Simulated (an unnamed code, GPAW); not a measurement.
# A 9-layer slab of Ca(100): work function by functional and basis

Aim: the work function of both faces of a 9-layer slab of Ca(100), and its spread over functionals and bases.

Calculated with GPAW 26.7.0 and the unnamed code; unnamed-code plane waves; slab in vacuum with a dipole correction, relaxation, in the first sound run; inputs show where later runs differ.

**1. Starting point**

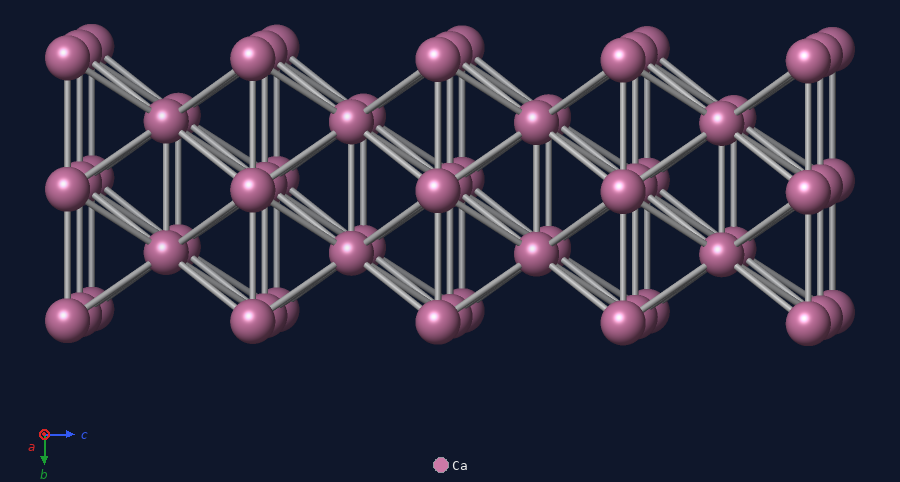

Start, viewed from the side, with the c axis across the page; calcium pink. 2×2×1 cells are drawn. Some periodic images of atoms are drawn too.

The cell holds 9 atoms: 9 Ca. Cell: a = 3.946 Å, b = 3.946 Å, c = 38.320 Å, α = 90.0°, β = 90.0°, γ = 90.0°. Vacuum lies along c.

Structure file:

```cif
data_structure
_symmetry_space_group_name_H-M 'P 1'
_symmetry_Int_Tables_number 1
_cell_length_a 3.9457
_cell_length_b 3.9457
_cell_length_c 38.3200
_cell_angle_alpha 90.000
_cell_angle_beta 90.000
_cell_angle_gamma 90.000
_cell_volume 596.57
loop_
_atom_site_label
_atom_site_type_symbol
_atom_site_fract_x
_atom_site_fract_y
_atom_site_fract_z
_atom_site_occupancy
Ca1 Ca 0.00000 0.00000 0.20877 1
Ca2 Ca 0.50000 0.50000 0.28158 1
Ca3 Ca 0.00000 0.00000 0.35438 1
Ca4 Ca 0.50000 0.50000 0.42719 1
Ca5 Ca 0.00000 0.00000 0.50000 1
Ca6 Ca 0.50000 0.50000 0.57281 1
Ca7 Ca 0.00000 0.00000 0.64562 1
Ca8 Ca 0.50000 0.50000 0.71842 1
Ca9 Ca 0.00000 0.00000 0.79123 1
```

**2. Relaxing the atoms**

The atoms are relaxed first, since the surface dipole, and with it the work function, follows the positions of the outer layers. The lowest 4 atoms are held at bulk positions and keep their forces.

Contents of input.yaml:

```yaml
crystal:
  lattice:
    - [3.945655839, 0.0, 0.0]
    - [0.0, 3.945655839, 0.0]
    - [0.0, 0.0, 38.32]
  atoms:
    - { symbol: Ca, position: [0.0, 0.0, 0.2087682672] }
    - { symbol: Ca, position: [0.5, 0.5, 0.2815762004] }
    - { symbol: Ca, position: [0.0, 0.0, 0.3543841336] }
    - { symbol: Ca, position: [0.5, 0.5, 0.4271920668] }
    - { symbol: Ca, position: [0.0, 0.0, 0.5] }
    - { symbol: Ca, position: [0.5, 0.5, 0.5728079332] }
    - { symbol: Ca, position: [0.0, 0.0, 0.6456158664] }
    - { symbol: Ca, position: [0.5, 0.5, 0.7184237996] }
    - { symbol: Ca, position: [0.0, 0.0, 0.7912317328] }
kpoints:
  mp_grid: { grid: [8, 8, 1] }
hamiltonian:
  xc: pbe
scf:
  occupations: { method: fermi_dirac, width: 0.1 }
efield:
  axis: 3
  dipole_correction: true
  ramp_width: 0.05
relax:
  f_tol: 0.02
  max_steps: 60
  constraints: [{ sites: [0, 1, 2, 3] }]
output:
  write_potential: true
  write_density: true
  volumetric_format: npy
```

Started as:

```bash
$ dft run input.yaml --threads 4 --pin off --max-ram 8192MiB --backend cpu --events-out ev --progress --plain --runs-dir out
```

Numbers of over 12 decimals in the logs are rounded to 6 here.

The program printed:

```text
Engine: dft, aarch64-unknown-linux-gnu
Pseudopotentials: kind: paw
Pseudopotential: Ca, paw, valence charge 10, recommended cutoff 420 eV (normal), Ca.paw
Functional definition: PBE
  parameter kappa = 0.804
  parameter beta = 0.066725
  exchange = pbe_x(kappa = kappa, mu = beta*pi^2/3)
  correlation = pbe_c(beta = beta)
Crystal: 9 atoms, lattice volume = 596.573 Å³
Basis set: ecut = 420 eV, 11737 PW (Γ), exchange–correlation on 54×54×540 points (8 copies of the dense FFT grid, shifted against one another)
Bands: 54, of which v1, the nominal top of the filled ones, is band 45 counted from 1 (44 counted from 0)
Symmetry: 8 space group operations
k-points: 15 of 64
Non-local potential: Ca, projectors of the file, l = 0: 3, l = 1: 2, l = 2: 2
PAW form: soft (Blöchl's): semilocal exchange-correlation on the pseudo side does not see the compensation charge
PAW one-centre angular grid: Ca, 110 points (default); XC on 64 Gauss nodes
Initial density: superposition of atomic densities (neutral atoms: chi_scale 0, normalization atom), corrected by the library's trained network
Initial wavefunctions: pseudopotential atomic-orbital guess
Functional: x = pbe(κ = 0.804, μ = 0.219515), c = pbe(β = 0.066725)
SCF iter   1: F=—  HF=-16351.088007 eV  |F-HF|=—  |Δ(HF+E_count)|=         —  Δρ=2.74e-3  dr2=5.69e0  ethr=1.77e-3  p=-0.000 e·Å  D=-4.53e-14 V/Å  ΔV_dip=0.00 eV  dr2_dipole=4.35e-8  V_vac-E_F(+/−)=2.51/2.51 eV  ⟨swp⟩=14.7  Hψ=10706  notcnv=0
efield: sawtooth ramp at fractional position 0.9750 (placed from the atoms, in the widest stretch of the axis that holds none; the zero of the levels goes with the place), width 0.0500; the density the first Hamiltonian is built on has a dipole p = -0.000 e·Å; the dipole correction subtracts the counter field D = -4.53e-14 V/Å, which shifts the + side's vacuum level by +0.00 eV against the − side's; the planar-averaged density in the ramp window peaks in size at 5.6e-5 e/Å³
automatic band count: the SCF goes on with 63 bands, as 54 were too few: the levels above may hold too much charge
preconditioner: auto → LDOS  [metal: Δε(μ)=0.024 eV  Ē_g=2.347 eV  σ=0.100 eV  W_gap=0.06  n_scr=84 (ndim 8)  ℏωp=6.5 eV  f_vac=0.306  D(μ)=11.71/eV (n_scr^D=74)  β→1.0]
SCF iter   2: F=—  HF=-16351.015364 eV  |F-HF|=—  |Δ(HF+E_count)|=   7.26e-2  Δρ=8.18e-4  dr2=2.72e-2  ethr=1.77e-3  p=0.000 e·Å  D=1.01e-6 V/Å  ΔV_dip=-0.00 eV  dr2_dipole=1.62e-7  V_vac-E_F(+/−)=2.76/2.76 eV  ⟨swp⟩=1.8  Hψ=1116  notcnv=0
SCF iter   3: F=—  HF=-16351.016213 eV  |F-HF|=—  |Δ(HF+E_count)|=   8.49e-4  Δρ=7.45e-4  dr2=1.14e-2  ethr=3.02e-5  p=-0.000 e·Å  D=-2.46e-6 V/Å  ΔV_dip=0.00 eV  dr2_dipole=6.03e-9  V_vac-E_F(+/−)=2.76/2.76 eV  ⟨swp⟩=2.2  Hψ=1622  notcnv=0
SCF iter   4: F=—  HF=-16351.014743 eV  |F-HF|=—  |Δ(HF+E_count)|=   1.47e-3  Δρ=1.02e-4  dr2=3.04e-4  ethr=1.27e-5  p=-0.000 e·Å  D=-1.03e-6 V/Å  ΔV_dip=0.00 eV  dr2_dipole=2.92e-11  V_vac-E_F(+/−)=2.77/2.77 eV  ⟨swp⟩=2.0  Hψ=1095  notcnv=0
SCF iter   5: F=—  HF=-16351.015103 eV  |F-HF|=—  |Δ(HF+E_count)|=   3.59e-4  Δρ=2.80e-5  dr2=7.91e-6  ethr=3.38e-7  p=0.000 e·Å  D=4.05e-8 V/Å  ΔV_dip=-0.00 eV  dr2_dipole=6.72e-12  V_vac-E_F(+/−)=2.78/2.78 eV  ⟨swp⟩=2.1  Hψ=1563  notcnv=0
SCF iter   6: F=-16351.015106 eV  HF=-16351.015107 eV  |F-HF|=7.12e-7  |Δ(HF+E_count)|=   4.31e-6  Δρ=8.05e-6  dr2=1.39e-6  ethr=8.79e-9  p=-0.000 e·Å  D=-4.10e-8 V/Å  ΔV_dip=0.00 eV  dr2_dipole=3.26e-11  V_vac-E_F(+/−)=2.78/2.78 eV  ⟨swp⟩=11.7  Hψ=7194  notcnv=0
SCF 1 converged in 6 iterations: F = -16351.015106 eV  dr2 = 1.39e-6
  Residual-converged pass: ⟨swp⟩=1.1  Hψ=1007  notcnv=0  max |occ|·‖R‖ = 7.0e-9 eV (tolerance 1.0e-8 eV)  dr2=1.39e-6  dr2_onsite=2.89e-8  max |Δocc| = 4.5e-11
  greatest PAW one-centre occupation: 0.996 electrons in one spin orbital (limit 2), on the Ca atom at site 8 (counted from 0), in its partial waves of l = 0
relax step   1: F+E_penalty+E_count = -16351.01510640 eV  Δ(F+E_penalty+E_count) = +0.000e0 eV  max|allowed force component| = 1.291e-1 eV/Å  Δτ_max = 0.0000 Å  (6 SCF iters, dr2 threshold 1.00e-5 eV, accepted)
Bands: 63, of which v1, the nominal top of the filled ones, is band 45 counted from 1 (44 counted from 0)
Initial density: handed on by an earlier stage of this run
Initial wavefunctions: those handed on with the density
iter 1 solved again at ethr=2.56e-4 eV; its pass at ethr=3.10e-3 eV (dr2=2.30e-1 eV) is discarded
SCF iter   1: F=—  HF=-16351.027295 eV  |F-HF|=—  |Δ(HF+E_count)|=         —  Δρ=1.11e-3  dr2=1.32e-1  ethr=2.56e-4  p=-0.000 e·Å  D=-1.81e-8 V/Å  ΔV_dip=0.00 eV  dr2_dipole=1.50e-4  V_vac-E_F(+/−)=2.79/2.79 eV  ⟨swp⟩=1.5  Hψ=3539  notcnv=0
efield: sawtooth ramp at fractional position 0.9750 (handed on by an earlier solve), width 0.0500; the density the first Hamiltonian is built on has a dipole p = -0.000 e·Å; the dipole correction subtracts the counter field D = -1.81e-8 V/Å, which shifts the + side's vacuum level by +0.00 eV against the − side's; the planar-averaged density in the ramp window peaks in size at 4.4e-6 e/Å³
preconditioner: auto → LDOS  [metal: Δε(μ)=0.017 eV  Ē_g=2.382 eV  σ=0.100 eV  W_gap=0.04  n_scr=84 (ndim 8)  ℏωp=6.5 eV  f_vac=0.310  D(μ)=11.39/eV (n_scr^D=66)  β→1.0]
SCF iter   2: F=—  HF=-16351.024824 eV  |F-HF|=—  |Δ(HF+E_count)|=   2.47e-3  Δρ=4.94e-4  dr2=7.96e-3  ethr=1.46e-4  p=0.009 e·Å  D=2.83e-3 V/Å  ΔV_dip=-0.11 eV  dr2_dipole=2.81e-3  V_vac-E_F(+/−)=2.67/2.78 eV  ⟨swp⟩=2.1  Hψ=1234  notcnv=0
SCF iter   3: F=—  HF=-16351.023999 eV  |F-HF|=—  |Δ(HF+E_count)|=   8.25e-4  Δρ=2.30e-4  dr2=1.01e-3  ethr=8.84e-6  p=0.003 e·Å  D=9.44e-4 V/Å  ΔV_dip=-0.04 eV  dr2_dipole=2.06e-7  V_vac-E_F(+/−)=2.75/2.78 eV  ⟨swp⟩=2.1  Hψ=1367  notcnv=0
SCF iter   4: F=—  HF=-16351.024270 eV  |F-HF|=—  |Δ(HF+E_count)|=   2.71e-4  Δρ=7.35e-5  dr2=9.84e-5  ethr=1.12e-6  p=0.002 e·Å  D=6.48e-4 V/Å  ΔV_dip=-0.02 eV  dr2_dipole=1.22e-6  V_vac-E_F(+/−)=2.76/2.78 eV  ⟨swp⟩=2.0  Hψ=1408  notcnv=0
SCF iter   5: F=—  HF=-16351.024270 eV  |F-HF|=—  |Δ(HF+E_count)|=   1.56e-7  Δρ=2.93e-5  dr2=2.69e-5  ethr=1.09e-7  p=0.001 e·Å  D=3.88e-4 V/Å  ΔV_dip=-0.01 eV  dr2_dipole=6.91e-6  V_vac-E_F(+/−)=2.77/2.78 eV  ⟨swp⟩=2.0  Hψ=1552  notcnv=0
SCF iter   6: F=-16351.024271 eV  HF=-16351.024271 eV  |F-HF|=7.08e-7  |Δ(HF+E_count)|=   9.33e-7  Δρ=1.06e-5  dr2=1.01e-6  ethr=1.16e-9  p=0.001 e·Å  D=2.25e-4 V/Å  ΔV_dip=-0.01 eV  dr2_dipole=5.76e-8  V_vac-E_F(+/−)=2.77/2.78 eV  ⟨swp⟩=10.5  Hψ=7904  notcnv=0
SCF 2 converged in 6 iterations: F = -16351.024271 eV  dr2 = 1.01e-6
[...]
SCF iter   3: F=—  HF=-16351.030232 eV  |F-HF|=—  |Δ(HF+E_count)|=   1.60e-3  Δρ=3.21e-4  dr2=1.97e-3  ethr=1.91e-5  p=0.005 e·Å  D=1.66e-3 V/Å  ΔV_dip=-0.06 eV  dr2_dipole=2.36e-6  V_vac-E_F(+/−)=2.72/2.78 eV  ⟨swp⟩=2.0  Hψ=1438  notcnv=0
SCF iter   4: F=—  HF=-16351.030155 eV  |F-HF|=—  |Δ(HF+E_count)|=   7.74e-5  Δρ=1.22e-4  dr2=2.06e-4  ethr=2.19e-6  p=0.004 e·Å  D=1.14e-3 V/Å  ΔV_dip=-0.04 eV  dr2_dipole=2.58e-8  V_vac-E_F(+/−)=2.74/2.78 eV  ⟨swp⟩=2.0  Hψ=1408  notcnv=0
SCF iter   5: F=—  HF=-16351.030148 eV  |F-HF|=—  |Δ(HF+E_count)|=   6.99e-6  Δρ=4.22e-5  dr2=5.62e-5  ethr=2.29e-7  p=0.002 e·Å  D=7.50e-4 V/Å  ΔV_dip=-0.03 eV  dr2_dipole=1.34e-5  V_vac-E_F(+/−)=2.75/2.78 eV  ⟨swp⟩=2.0  Hψ=1516  notcnv=0
SCF iter   6: F=—  HF=-16351.030479 eV  |F-HF|=—  |Δ(HF+E_count)|=   3.31e-4  Δρ=1.68e-5  dr2=3.31e-6  ethr=6.25e-8  p=0.002 e·Å  D=5.07e-4 V/Å  ΔV_dip=-0.02 eV  dr2_dipole=2.67e-7  V_vac-E_F(+/−)=2.76/2.78 eV  ⟨swp⟩=2.0  Hψ=1540  notcnv=0
SCF iter   7: F=-16351.030479 eV  HF=-16351.030479 eV  |F-HF|=5.10e-9  |Δ(HF+E_count)|=   1.57e-7  Δρ=2.35e-6  dr2=7.16e-8  ethr=1.11e-10  p=0.002 e·Å  D=4.56e-4 V/Å  ΔV_dip=-0.02 eV  dr2_dipole=8.84e-9  V_vac-E_F(+/−)=2.77/2.78 eV  ⟨swp⟩=10.5  Hψ=7782  notcnv=0
SCF 3 converged in 7 iterations: F = -16351.030479 eV  dr2 = 7.16e-8
relax step   3: F+E_penalty+E_count = -16351.03047882 eV  Δ(F+E_penalty+E_count) = -6.208e-3 eV  max|allowed force component| = 1.254e-2 eV/Å  Δτ_max = 0.1939 Å  (7 SCF iters, accepted)
[...]
relax step   4: F+E_penalty+E_count = -16351.03118018 eV  Δ(F+E_penalty+E_count) = -7.014e-4 eV  max|allowed force component| = 6.708e-3 eV/Å  Δτ_max = 0.0861 Å  (8 SCF iters, accepted)
SCF iter   1: F=—  HF=-16351.030789 eV  |F-HF|=—  |Δ(HF+E_count)|=         —  Δρ=2.20e-4  dr2=1.68e-2  ethr=2.11e-4  p=0.001 e·Å  D=4.29e-4 V/Å  ΔV_dip=-0.02 eV  dr2_dipole=8.59e-3  V_vac-E_F(+/−)=2.77/2.78 eV  ⟨swp⟩=3.0  Hψ=1711  notcnv=0
efield: sawtooth ramp at fractional position 0.9750 (handed on by an earlier solve), width 0.0500; the density the first Hamiltonian is built on has a dipole p = 0.001 e·Å; the dipole correction subtracts the counter field D = 4.29e-4 V/Å, which shifts the + side's vacuum level by -0.02 eV against the − side's; the planar-averaged density in the ramp window peaks in size at 4.3e-6 e/Å³
preconditioner: auto → LDOS  [metal: Δε(μ)=0.011 eV  Ē_g=2.389 eV  σ=0.100 eV  W_gap=0.03  n_scr=84 (ndim 8)  ℏωp=6.5 eV  f_vac=0.317  D(μ)=11.35/eV (n_scr^D=66)  β→1.0]
SCF iter   2: F=—  HF=-16351.030821 eV  |F-HF|=—  |Δ(HF+E_count)|=   3.18e-5  Δρ=8.64e-5  dr2=2.39e-3  ethr=1.87e-5  p=0.002 e·Å  D=5.08e-4 V/Å  ΔV_dip=-0.02 eV  dr2_dipole=1.15e-3  V_vac-E_F(+/−)=2.76/2.78 eV  ⟨swp⟩=1.1  Hψ=1099  notcnv=0
SCF iter   3: F=—  HF=-16351.030803 eV  |F-HF|=—  |Δ(HF+E_count)|=   1.76e-5  Δρ=4.04e-5  dr2=1.80e-4  ethr=2.66e-6  p=0.002 e·Å  D=4.75e-4 V/Å  ΔV_dip=-0.02 eV  dr2_dipole=5.87e-5  V_vac-E_F(+/−)=2.76/2.78 eV  ⟨swp⟩=1.0  Hψ=945  notcnv=0
SCF iter   4: F=—  HF=-16351.030805 eV  |F-HF|=—  |Δ(HF+E_count)|=   1.71e-6  Δρ=3.35e-5  dr2=9.73e-6  ethr=2.00e-7  p=0.002 e·Å  D=4.67e-4 V/Å  ΔV_dip=-0.02 eV  dr2_dipole=7.97e-9  V_vac-E_F(+/−)=2.76/2.78 eV  ⟨swp⟩=2.0  Hψ=1079  notcnv=0
SCF iter   5: F=—  HF=-16351.031136 eV  |F-HF|=—  |Δ(HF+E_count)|=   3.32e-4  Δρ=3.92e-6  dr2=2.70e-6  ethr=1.08e-8  p=0.001 e·Å  D=4.54e-4 V/Å  ΔV_dip=-0.02 eV  dr2_dipole=1.65e-6  V_vac-E_F(+/−)=2.77/2.78 eV  ⟨swp⟩=2.0  Hψ=1425  notcnv=0
SCF iter   6: F=-16351.031136 eV  HF=-16351.031136 eV  |F-HF|=4.97e-8  |Δ(HF+E_count)|=   5.70e-8  Δρ=1.62e-6  dr2=6.20e-8  ethr=1.11e-10  p=0.001 e·Å  D=4.48e-4 V/Å  ΔV_dip=-0.02 eV  dr2_dipole=1.70e-9  V_vac-E_F(+/−)=2.77/2.78 eV  ⟨swp⟩=9.5  Hψ=6310  notcnv=0
SCF 5 converged in 6 iterations: F = -16351.031136 eV  dr2 = 6.20e-8
relax step   5: F+E_penalty+E_count = -16351.03113645 eV  Δ(F+E_penalty+E_count) = +4.374e-5 eV  max|allowed force component| = 1.256e-2 eV/Å  Δτ_max = 0.0217 Å  (6 SCF iters, accepted)
NSCF: frozen V_eff on 15 k-points
the band table was solved once a step of the walk had ended and its energy, with any forces and stress, was formed, with the checks that follow a solve (5353 applications of the Hamiltonian). They found nothing against the state; the energy, forces and stress were not computed again (output.eigenvalues in the input reference)
WARN: The output density's exchange-correlation potential varies sharply where the density is thin. Do not read a vacuum level from v_tot or v_xc, or from such a field of the output density. On a cell that repeats whose density bears no net charge and no dipole along the vacuum's axis use v_es (v_loc + v_h of the components); under efield.dipole_correction with no amplitude use v_es + v_field, which holds any externa [...]
SCF converged after 6 iterations
Free energy (F): -16351.031136 eV
Harris-Foulkes:  -16351.031136 eV  (|F-HF|=4.97e-8)
Internal energy: -16350.665253 eV  (E = F + TS)
E sigma→0 (E₀):  -16350.848195 eV
Entropy (-TS):   -0.365883 eV (-40.654 meV/atom)
Fermi energy:    2.217094 eV
Dipole field:    D = 0.000416 V/Å  (p = 0.001372 e·Å, saw-weighted, corrected)
Work function:   Φ+ = 2.7657 eV   Φ− = 2.7816 eV
Levels:          The Fermi level and band energies are counted from a zero that moves with the ramp; work functions are not
--- Per-component energies (eV) ---
  E_band       = -1831.793715
  E_kinetic    = 2476.650985
  E_local      = -46576.801719  (includes V_loc(G=0)·N_el)
  E_nonlocal   = 572.760131
  E_hartree    = 21898.803247
  E_xc         = -1221.153082
  E_vxc        = -1521.912747  (∫ρ·V_xc dr)
  E_paw        = -7724.034552  (= ΣΔE_a)
  E_vpaw       = -580.074017  (= ΣTr[D̂ρ^β])
  E_aug_tail   = -0.000055  (compensation charges beyond the density's cutoff)
  E_efield     = 0.000000  (sawtooth field / dipole correction)
  E_vefield    = 0.004653  (∫n·V_field dr)
  E_ewald      = 14223.109791
  E_smearing   = -0.365883  (= −TS)
  E_closure    = 0.000000  (closes the sum)
  Σ components = -16351.031136   (vs F -16351.031136, Δ=0.00e0)
--- Forces (eV/Å), atoms counted from 1 ---
  atom   1  Ca    -0.00000000     0.00000000     0.12858454
  atom   2  Ca     0.00000000     0.00000000    -0.07579460
  atom   3  Ca    -0.00000000     0.00000000     0.00102268
  atom   4  Ca     0.00000000     0.00000000    -0.05462707
  atom   5  Ca     0.00000000     0.00000000    -0.00485132
  atom   6  Ca    -0.00000000     0.00000000     0.00201014
  atom   7  Ca    -0.00000000     0.00000000     0.01255539
  atom   8  Ca     0.00000000     0.00000000    -0.01242652
  atom   9  Ca     0.00000000     0.00000000     0.00351943
  max |Σ_I F_I| component: 7.34e-6 eV/Å
--- Band table (eV; the first three rows and the last of 15) ---
  k-point 0: bands = [... 41 lower, 0.1112, 0.6808, 1.2092, 1.6343, 2.6925, 2.7429, 2.7872, 2.8598, ... 14 higher]
  k-point 1: bands = [... 41 lower, 0.2604, 0.8241, 1.3486, 1.7710, 2.7408, 2.7644, 2.8284, 2.8505, ... 14 higher]
  k-point 2: bands = [... 41 lower, 0.6771, 1.2181, 1.7297, 2.1328, 2.4987, 2.5478, 2.6612, 2.8472, ... 14 higher]
  k-point 14: bands = [... 41 lower, 2.1347, 2.3095, 2.3372, 2.4185, 2.7502, 2.7502, 2.7789, 2.7789, ... 14 higher]
--- Relaxed structure (5 steps of the walk, 5 accepted, 0 SCFs on fresh bases) ---
  F+E_penalty+E_count = -16351.03113645 eV   max|allowed force component| = 1.256e-2 eV/Å
  atoms:
    - { symbol: Ca, position: [0.0, 0.0, 0.208768] }
    - { symbol: Ca, position: [0.5, 0.5, 0.2815762004] }
    - { symbol: Ca, position: [0.0, 0.0, 0.354384] }
    - { symbol: Ca, position: [0.5, 0.5, 0.427192] }
    - { symbol: Ca, position: [0, 0.0, 0.498292] }
    - { symbol: Ca, position: [0.5, 0.5, 0.569132] }
    - { symbol: Ca, position: [0, 0.0, 0.640029] }
    - { symbol: Ca, position: [0.5, 0.5, 0.711123] }
    - { symbol: Ca, position: [0, 0.0, 0.780323] }
```

The job ended after 2 min (4 threads of Arm Neoverse N1, shared host; peak memory 1.2 GiB).

(Continued in part 2 of 4.)

[Logs are printed without paths, hosts, clocks, repeated set-up lines and the standing remarks that a program may print on its own settings, such as how far it seeks lower states.]

[Hosts, paths, dates, database ids (printed as entryN), source tags and the programs' standing remarks are cut or masked in the printed files.]
